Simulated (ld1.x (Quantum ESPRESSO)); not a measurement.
**Pseudopotential generation for C**

System: carbon (C, Z = 6), core [He], reference valence 2s2 2p2, valence charge 4.
Method: ultrasoft potential, PBE, non-relativistic, made with ld1.x (Quantum ESPRESSO) 7.5.

The input:
```
 &input
   title='C', zed=6., rel=0, dft='PBE', iswitch=3,
   config='[He] 2s2 2p2 3d-2',
   nld=3, rlderiv=2.80, eminld=-3.0, emaxld=5.0, deld=0.02
 /
 &inputp
   pseudotype=3, tm=.true., lloc=-1, rcloc=1.60,
   nlcc=.true., new_core_ps=.true.,
   file_pseudopw='C.UPF', file_wfcaegen='ae.wfc', file_wfcncgen='nc.wfc', file_beta='beta', file_chi='chi', file_wfcusgen='us.wfc'
 /
6
2S  1  0   2.00   0.00  1.15  1.45  0.0
2S  1  0   0.00  -0.55  1.15  1.45  0.0
2P  2  1   2.00   0.00  1.40  1.80  0.0
2P  2  1   0.00   1.85  1.40  1.80  0.0
3D  3  2  -2.00   0.05  1.70  2.56  0.0
3D  3  2  -2.00   0.55  1.70  2.56  0.0
 &test
   configts(1)='2s2 2p2'
 /
```

Input of the test run:
```
 &input
   title='C', zed=6., rel=0, dft='PBE', iswitch=2,
   config='[He] 2s2 2p2 3d-2'
 /
 &test
   file_pseudo='C.UPF', nconf=8,
   configts(1)='2s2 2p2',
   configts(2)='2s2 2p1',
   configts(3)='2s2 2p0',
   configts(4)='2s1 2p0',
   configts(5)='2s0 2p4',
   configts(6)='2s2 2p2.3',
   configts(7)='2s2 2p1.5',
   configts(8)='2s1 2p2'
 /
```

Hardware: 1 CPU thread, shared host.

Launched with:
```bash
ld1.x < C.in > C.out
```

Output:
```
     Program LD1 v.7.5
     --------------------------- All-electron run ----------------------------

     C

     atomic number is  6.00
     dft =PBE   lsd =0 sic =0 latt =0  beta=0.20 tr2=1.0E-14
     Exchange-correlation= PBE
                           (   1   4   3   4   0   0   0)
     mesh =1073 r(mesh) = 100.30751 a.u. xmin = -7.00 dx = 0.01250
     1 Ry =  13.60569312 eV

     n l     nl                  e(Ry)          e(Ha)          e(eV)
     1 0     1S 1( 2.00)       -20.0841       -10.0421      -273.2582
     2 0     2S 1( 2.00)        -1.0098        -0.5049       -13.7391
     2 1     2P 1( 2.00)        -0.3887        -0.1944        -5.2888

     final scf error:  9.1E-15 reached in  35 iterations

     Etot =     -75.496848 Ry,     -37.748424 Ha,   -1027.186944 eV

     Ekin =      75.233286 Ry,      37.616643 Ha,    1023.600998 eV
     Encl =    -175.955993 Ry,     -87.977997 Ha,   -2394.003250 eV
     Eh   =      35.376254 Ry,      17.688127 Ha,     481.318457 eV
     Exc  =     -10.150394 Ry,      -5.075197 Ha,    -138.103149 eV

     normalization and overlap integrals

     s(1S/1S) =  1.000000  <r> =   0.2708  <r2> =    0.0994  r(max) =   0.1730
     s(2S/2S) =  1.000000  <r> =   1.5723  <r2> =    2.9943  r(max) =   1.2162
     s(2P/2P) =  1.000000  <r> =   1.7997  <r2> =    4.2578  r(max) =   1.2011

     ------------------------ End of All-electron run ------------------------

     --------------------- Generating US pseudopotential ---------------------

      Generating local potential from pseudized AE potential:
      Matching radius rcloc =   1.6000

      Local pseudo, rcloc= 1.581 Estimated cut-off energy=     9.71 Ry

      Computing core charge for nlcc:

       r > 0.52 : true rho core
      Core charge pseudized with two Bessel functions
      Integrated core pseudo-charge :   1.16

      Wfc   2S  rcut= 1.143  Using Troullier-Martins method
      Wfc-us  2S rcutus= 1.467  Estimated cut-off energy=    21.51 Ry

      Wfc   2S  rcut= 1.143  Using Troullier-Martins method
      Wfc-us  2S rcutus= 1.467  Estimated cut-off energy=    22.59 Ry

      Wfc   2P  rcut= 1.395  Using Troullier-Martins method
      Wfc-us  2P rcutus= 1.792  Estimated cut-off energy=    24.11 Ry

      Wfc   2P  rcut= 1.395  Using Troullier-Martins method
      Wfc-us  2P rcutus= 1.792  Estimated cut-off energy=    45.26 Ry

      Wfc   3D  rcut= 1.704  Using Troullier-Martins method
      Wfc-us  3D rcutus= 2.543  Estimated cut-off energy=    15.75 Ry

      Wfc   3D  rcut= 1.704  Using Troullier-Martins method
      Wfc-us  3D rcutus= 2.543  Estimated cut-off energy=    16.24 Ry

     ------------------- End of pseudopotential generation -------------------

     --------------------------- All-electron run ----------------------------

     C

     atomic number is  6.00
     dft =PBE   lsd =0 sic =0 latt =0  beta=0.20 tr2=1.0E-14
     Exchange-correlation= PBE
                           (   1   4   3   4   0   0   0)
     mesh =1073 r(mesh) = 100.30751 a.u. xmin = -7.00 dx = 0.01250
     1 Ry =  13.60569312 eV

     n l     nl                  e(Ry)          e(Ha)          e(eV)
     1 0     1S 1( 2.00)       -20.0841       -10.0421      -273.2582
     2 0     2S 1( 2.00)        -1.0098        -0.5049       -13.7391
     2 1     2P 1( 2.00)        -0.3887        -0.1944        -5.2888

     final scf error:  9.1E-15 reached in  35 iterations

     Etot =     -75.496848 Ry,     -37.748424 Ha,   -1027.186944 eV

     Ekin =      75.233286 Ry,      37.616643 Ha,    1023.600998 eV
     Encl =    -175.955993 Ry,     -87.977997 Ha,   -2394.003250 eV
     Eh   =      35.376254 Ry,      17.688127 Ha,     481.318457 eV
     Exc  =     -10.150394 Ry,      -5.075197 Ha,    -138.103149 eV

     normalization and overlap integrals

     s(1S/1S) =  1.000000  <r> =   0.2708  <r2> =    0.0994  r(max) =   0.1730
     s(2S/2S) =  1.000000  <r> =   1.5723  <r2> =    2.9943  r(max) =   1.2162
     s(2P/2P) =  1.000000  <r> =   1.7997  <r2> =    4.2578  r(max) =   1.2011

     ------------------------ End of All-electron run ------------------------

     Computing logarithmic derivative in   2.79270
     Computing logarithmic derivative in   2.79270
     Computing the partial wave expansion
     R is outside the sphere for l=    0 j= 0.00
     R is outside the sphere for l=    0 j= 0.00
     R is outside the sphere for l=    1 j= 0.00
     R is outside the sphere for l=    1 j= 0.00
     R is outside the sphere for l=    2 j= 0.00
     R is outside the sphere for l=    2 j= 0.00

     ---------------------- Testing the pseudopotential ----------------------

     C

     atomic number is  6.00   valence charge is  4.00
     dft =PBE   lsd =0 sic =0 latt =0  beta=0.20 tr2=1.0E-14
     mesh =1073 r(mesh) = 100.30751 xmin = -7.00 dx = 0.01250

     n l     nl             e AE (Ry)        e PS (Ry)    De AE-PS (Ry)
     1 0     2S   1( 2.00)       -1.00980       -1.00980        0.00000
     2 1     2P   1( 2.00)       -0.38872       -0.38872        0.00000

     eps = 6.3E-26  iter =  1

     Etot =     -75.496848 Ry,     -37.748424 Ha,   -1027.186944 eV
     Etotps =   -13.359518 Ry,      -6.679759 Ha,    -181.765498 eV

     Ekin =       5.237691 Ry,       2.618845 Ha,      71.262414 eV
     Encl =     -22.476381 Ry,     -11.238191 Ha,    -305.806748 eV
     Ehrt =       8.743600 Ry,       4.371800 Ha,     118.962742 eV
     Ecxc =      -5.564607 Ry,      -2.782303 Ha,     -75.710331 eV
     (Ecc =      -2.574484 Ry,      -1.287242 Ha,     -35.027639 eV)
     Epseu=       0.700179 Ry,       0.350090 Ha,       9.526424 eV

     ---------------------- End of pseudopotential test ----------------------
```

Output of the test run (extracts):
```
     ---------------------- Testing the pseudopotential ----------------------

     C

     atomic number is  6.00   valence charge is  4.00
     dft =PBE   lsd =0 sic =0 latt =0  beta=0.20 tr2=1.0E-14
     mesh =1073 r(mesh) = 100.30751 xmin = -7.00 dx = 0.01250

     n l     nl             e AE (Ry)        e PS (Ry)    De AE-PS (Ry)
     1 0     2S   1( 2.00)       -1.00980       -1.00980       -0.00000
     2 1     2P   1( 2.00)       -0.38872       -0.38872       -0.00000

     eps = 6.2E-18  iter =  1

     Etot =     -75.496848 Ry,     -37.748424 Ha,   -1027.186944 eV
     Etotps =   -13.359518 Ry,      -6.679759 Ha,    -181.765498 eV

     Ekin =       5.237691 Ry,       2.618845 Ha,      71.262414 eV
     Encl =     -22.476381 Ry,     -11.238191 Ha,    -305.806748 eV
     Ehrt =       8.743600 Ry,       4.371800 Ha,     118.962742 eV
     Ecxc =      -5.564607 Ry,      -2.782303 Ha,     -75.710331 eV
     (Ecc =      -2.574484 Ry,      -1.287242 Ha,     -35.027639 eV)
     Epseu=       0.700179 Ry,       0.350090 Ha,       9.526424 eV

     ---------------------- End of pseudopotential test ----------------------

     ---------------------- Testing the pseudopotential ----------------------

     C

     atomic number is  6.00   valence charge is  4.00
     dft =PBE   lsd =0 sic =0 latt =0  beta=0.20 tr2=1.0E-14
     mesh =1073 r(mesh) = 100.30751 xmin = -7.00 dx = 0.01250

     n l     nl             e AE (Ry)        e PS (Ry)    De AE-PS (Ry)
     1 0     2S   1( 2.00)       -1.89219       -1.89177       -0.00041
     2 1     2P   1( 1.00)       -1.25009       -1.24854       -0.00155

     eps = 6.3E-15  iter =  7

     Etot =     -74.698268 Ry,     -37.349134 Ha,   -1016.321708 eV
     Etotps =   -12.561358 Ry,      -6.280679 Ha,    -170.905981 eV
     dEtot_ae =       0.798580 Ry
     dEtot_ps =       0.798160 Ry,   Delta E=       0.000420 Ry

     Ekin =       4.401649 Ry,       2.200824 Ha,      59.887479 eV
     Encl =     -18.204747 Ry,      -9.102374 Ha,    -247.688201 eV
     Ehrt =       5.520168 Ry,       2.760084 Ha,      75.105716 eV
     Ecxc =      -4.912807 Ry,      -2.456404 Ha,     -66.842148 eV
     (Ecc =      -2.574484 Ry,      -1.287242 Ha,     -35.027639 eV)
     Epseu=       0.634380 Ry,       0.317190 Ha,       8.631173 eV

     ---------------------- End of pseudopotential test ----------------------

     ---------------------- Testing the pseudopotential ----------------------

     C

     atomic number is  6.00   valence charge is  4.00
     dft =PBE   lsd =0 sic =0 latt =0  beta=0.20 tr2=1.0E-14
     mesh =1073 r(mesh) = 100.30751 xmin = -7.00 dx = 0.01250

     n l     nl             e AE (Ry)        e PS (Ry)    De AE-PS (Ry)
     1 0     2S   1( 2.00)       -2.96647       -2.96213       -0.00433
     2 1     2P   1( 0.00)       -2.33488       -2.32723       -0.00765  !

     eps = 5.1E-16  iter =  9

     Etot =     -72.922568 Ry,     -36.461284 Ha,    -992.162081 eV
     Etotps =   -10.790025 Ry,      -5.395012 Ha,    -146.805766 eV
     dEtot_ae =       2.574280 Ry
     dEtot_ps =       2.569493 Ry,   Delta E=       0.004787 Ry

     Ekin =       2.807248 Ry,       1.403624 Ha,      38.194558 eV
     Encl =     -12.708898 Ry,      -6.354449 Ha,    -172.913369 eV
     Ehrt =       2.640258 Ry,       1.320129 Ha,      35.922544 eV
     Ecxc =      -4.098511 Ry,      -2.049256 Ha,     -55.763086 eV
     (Ecc =      -2.574484 Ry,      -1.287242 Ha,     -35.027639 eV)
     Epseu=       0.569878 Ry,       0.284939 Ha,       7.753586 eV

     ---------------------- End of pseudopotential test ----------------------

     ---------------------- Testing the pseudopotential ----------------------

     C

     atomic number is  6.00   valence charge is  4.00
     dft =PBE   lsd =0 sic =0 latt =0  beta=0.20 tr2=1.0E-14
     mesh =1073 r(mesh) = 100.30751 xmin = -7.00 dx = 0.01250

     n l     nl             e AE (Ry)        e PS (Ry)    De AE-PS (Ry)
     1 0     2S   1( 1.00)       -4.12179       -4.11305       -0.00874  !
     2 1     2P   1( 0.00)       -3.53530       -3.52479       -0.01051  !

     eps = 3.9E-15  iter = 11

     Etot =     -69.381938 Ry,     -34.690969 Ha,    -943.989360 eV
     Etotps =    -7.255871 Ry,      -3.627935 Ha,     -98.721150 eV
     dEtot_ae =       6.114910 Ry
     dEtot_ps =       6.103647 Ry,   Delta E=       0.011263 Ry

     Ekin =       1.635340 Ry,       0.817670 Ha,      22.249936 eV
     Encl =      -6.618100 Ry,      -3.309050 Ha,     -90.043836 eV
     Ehrt =       0.698786 Ry,       0.349393 Ha,       9.507463 eV
     Ecxc =      -3.277291 Ry,      -1.638646 Ha,     -44.589821 eV
     (Ecc =      -2.574484 Ry,      -1.287242 Ha,     -35.027639 eV)
     Epseu=       0.305395 Ry,       0.152697 Ha,       4.155108 eV

     ---------------------- End of pseudopotential test ----------------------

     ---------------------- Testing the pseudopotential ----------------------

     C

     atomic number is  6.00   valence charge is  4.00
     dft =PBE   lsd =0 sic =0 latt =0  beta=0.20 tr2=1.0E-14
     mesh =1073 r(mesh) = 100.30751 xmin = -7.00 dx = 0.01250

     n l     nl             e AE (Ry)        e PS (Ry)    De AE-PS (Ry)
     1 0     2S   1( 0.00)       -1.07169       -1.07083       -0.00086
     2 1     2P   1( 4.00)       -0.44774       -0.44849        0.00075

     eps = 7.5E-15  iter =  9

     Etot =     -74.251418 Ry,     -37.125709 Ha,   -1010.242003 eV
     Etotps =   -12.115673 Ry,      -6.057836 Ha,    -164.842123 eV
     dEtot_ae =       1.245430 Ry
     dEtot_ps =       1.243845 Ry,   Delta E=       0.001585 Ry

     Ekin =       6.618215 Ry,       3.309107 Ha,      90.045401 eV
     Encl =     -22.176846 Ry,     -11.088423 Ha,    -301.731356 eV
     Ehrt =       8.464064 Ry,       4.232032 Ha,     115.159460 eV
     Ecxc =      -5.489426 Ry,      -2.744713 Ha,     -74.687452 eV
     (Ecc =      -2.574484 Ry,      -1.287242 Ha,     -35.027639 eV)
     Epseu=       0.468320 Ry,       0.234160 Ha,       6.371824 eV

     ---------------------- End of pseudopotential test ----------------------

     ---------------------- Testing the pseudopotential ----------------------

     C

     atomic number is  6.00   valence charge is  4.00
     dft =PBE   lsd =0 sic =0 latt =0  beta=0.20 tr2=1.0E-14
     mesh =1073 r(mesh) = 100.30751 xmin = -7.00 dx = 0.01250

     n l     nl             e AE (Ry)        e PS (Ry)    De AE-PS (Ry)
     1 0     2S   1( 2.00)       -0.79468       -0.79447       -0.00021
     2 1     2P   1( 2.30)       -0.18427       -0.18419       -0.00009

     eps = 5.0E-15  iter = 14

     Etot =     -75.582053 Ry,     -37.791027 Ha,   -1028.346222 eV
     Etotps =   -13.444713 Ry,      -6.722356 Ha,    -182.924634 eV
     dEtot_ae =      -0.085205 Ry
     dEtot_ps =      -0.085195 Ry,   Delta E=      -0.000010 Ry

     Ekin =       5.357855 Ry,       2.678927 Ha,      72.897327 eV
     Encl =     -23.458305 Ry,     -11.729153 Ha,    -319.166500 eV
     Ehrt =       9.657935 Ry,       4.828967 Ha,     131.402896 eV
     Ecxc =      -5.712894 Ry,      -2.856447 Ha,     -77.727876 eV
     (Ecc =      -2.574484 Ry,      -1.287242 Ha,     -35.027639 eV)
     Epseu=       0.710697 Ry,       0.355348 Ha,       9.669519 eV

     ---------------------- End of pseudopotential test ----------------------

     ---------------------- Testing the pseudopotential ----------------------

     C

     atomic number is  6.00   valence charge is  4.00
     dft =PBE   lsd =0 sic =0 latt =0  beta=0.20 tr2=1.0E-14
     mesh =1073 r(mesh) = 100.30751 xmin = -7.00 dx = 0.01250

     n l     nl             e AE (Ry)        e PS (Ry)    De AE-PS (Ry)
     1 0     2S   1( 2.00)       -1.42320       -1.42336        0.00016
     2 1     2P   1( 1.50)       -0.78821       -0.78797       -0.00024

     eps = 2.5E-16  iter =  9

     Etot =     -75.205420 Ry,     -37.602710 Ha,   -1023.221861 eV
     Etotps =   -13.068118 Ry,      -6.534059 Ha,    -177.800804 eV
     dEtot_ae =       0.291428 Ry
     dEtot_ps =       0.291400 Ry,   Delta E=       0.000029 Ry

     Ekin =       4.905792 Ry,       2.452896 Ha,      66.746706 eV
     Encl =     -20.513177 Ry,     -10.256589 Ha,    -279.095992 eV
     Ehrt =       7.131566 Ry,       3.565783 Ha,      97.029896 eV
     Ecxc =      -5.264394 Ry,      -2.632197 Ha,     -71.625729 eV
     (Ecc =      -2.574484 Ry,      -1.287242 Ha,     -35.027639 eV)
     Epseu=       0.672095 Ry,       0.336047 Ha,       9.144315 eV

     ---------------------- End of pseudopotential test ----------------------

     ---------------------- Testing the pseudopotential ----------------------

     C

     atomic number is  6.00   valence charge is  4.00
     dft =PBE   lsd =0 sic =0 latt =0  beta=0.20 tr2=1.0E-14
     mesh =1073 r(mesh) = 100.30751 xmin = -7.00 dx = 0.01250

     n l     nl             e AE (Ry)        e PS (Ry)    De AE-PS (Ry)
     1 0     2S   1( 1.00)       -1.89887       -1.89909        0.00022
     2 1     2P   1( 2.00)       -1.25677       -1.25689        0.00013

     eps = 1.5E-16  iter = 12

     Etot =     -74.056137 Ry,     -37.028068 Ha,   -1007.585071 eV
     Etotps =   -11.918617 Ry,      -5.959308 Ha,    -162.161043 eV
     dEtot_ae =       1.440711 Ry
     dEtot_ps =       1.440901 Ry,   Delta E=      -0.000190 Ry

     Ekin =       5.230703 Ry,       2.615352 Ha,      71.167343 eV
     Encl =     -18.218282 Ry,      -9.109141 Ha,    -247.872356 eV
     Ehrt =       5.480361 Ry,       2.740181 Ha,      74.564115 eV
     Ecxc =      -4.904559 Ry,      -2.452280 Ha,     -66.729926 eV
     (Ecc =      -2.574484 Ry,      -1.287242 Ha,     -35.027639 eV)
     Epseu=       0.493160 Ry,       0.246580 Ha,       6.709781 eV

     ---------------------- End of pseudopotential test ----------------------
```

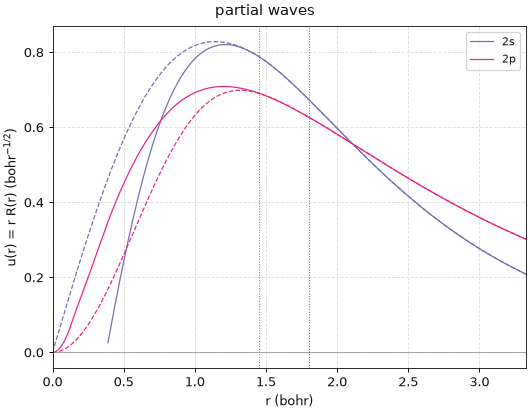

Figure 1. All-electron valence functions (solid) with their pseudo partners (dashed). Dotted lines mark the matching radii. The innermost oscillations of some all-electron curves aren't drawn. Pseudo-waves: 2s has no node; 2p has no node. The d channel couldn't be tested for ghost states or cutoffs, since the overlap operator isn't positive definite there.

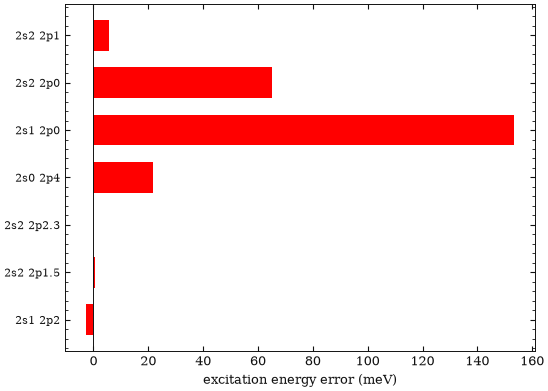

Figure 2. Errors, all-electron minus pseudo, of the energies of valence configurations relative to the unpolarised reference 2s2 2p2.

- Worst configuration: 2s1 2p0 (charge +3): the error is +153 meV on an all-electron energy of +83.20 eV relative to the reference, or 0.18 %.
- Errors in meV: 2s2 2p1: +5.7; 2s2 2p0: +65; 2s1 2p0: +153; 2s0 2p4: +22; 2s2 2p2.3: -0.1; 2s2 2p1.5: +0.4; 2s1 2p2: -2.6.
- Configurations within 10 meV and within 50 meV: 4 and 5 of 7. The potential isn't sound: its overlap operator has a negative eigenvalue, -0.3.

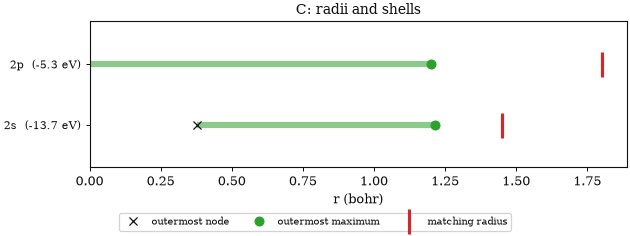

Figure 3. Outer shells of the all-electron reference atom: each bar runs from the outermost node (or the nucleus) to the outermost maximum of u(r); the tick is the radius chosen for the pseudo-wave. Shells without a tick have no pseudo-wave of their own. Levels, nodes and maxima are from ld1.x, non-relativistic.

- Radii against the shells: 2s: 1.45 bohr, outside the maximum; 2p: 1.80 bohr, outside the maximum.

Key numbers:

- outcome: generated, but the overlap operator is not positive, so unusable
- largest excitation error: +153 meV (all-electron minus pseudo) for 2s1 2p0, out of 7 test configurations
- lowest eigenvalue of the overlap operator S in a Bessel basis (separate test): -0.3 (d channel); it is negative, so in a basis up to 400 Ry S is not positive definite
- range over which the phases arctan(r u′/u) at the test radius agree within 0.05 rad (a looser test near the poles than one of phase shifts): s: over the whole range computed; p: up to about 4.2 Ry; d: up to about 4.3 Ry
- wall time: 1 s

Remarks:

The d channel couldn't be tested for ghost states or cutoffs, since the overlap operator isn't positive definite there.
